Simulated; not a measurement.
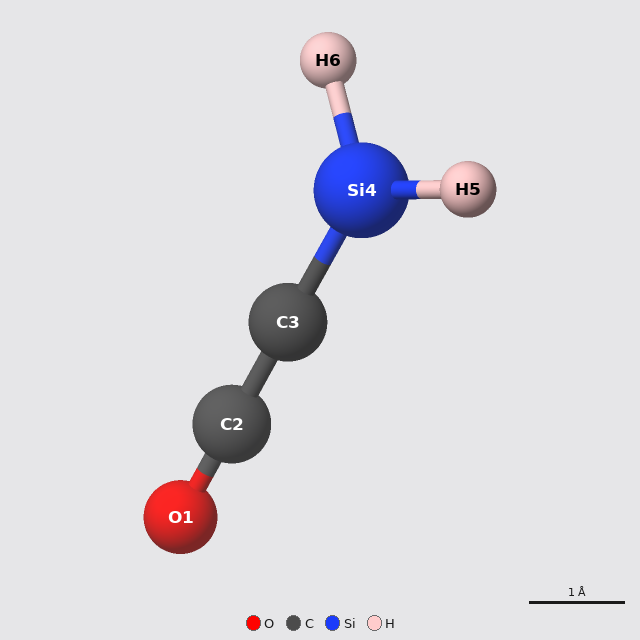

The view is orthographic, and the bar gives the scale. The geometry was computed by an optimisation with PBE-D4/def2-SVP. No frequency run is at hand to confirm it as a minimum.

Write Cartesian coordinates in Å in the frame of the picture: x to the right, y up, z towards the viewer, origin at the mean of the atomic positions.

```xyz
6
C2H2OSi
O   -1.37  -2.47  -0.91
C   -0.83  -1.49  -0.55
C   -0.23  -0.41  -0.15
Si   0.55   0.99   0.37
H    1.68   1.00   1.35
H    0.20   2.37  -0.10
```

Run time: the calculation behind this (6 atoms in its input) took 5.5 s of wall time on 2 threads of Arm Neoverse V1. The host was shared with other jobs. The program was a development build.
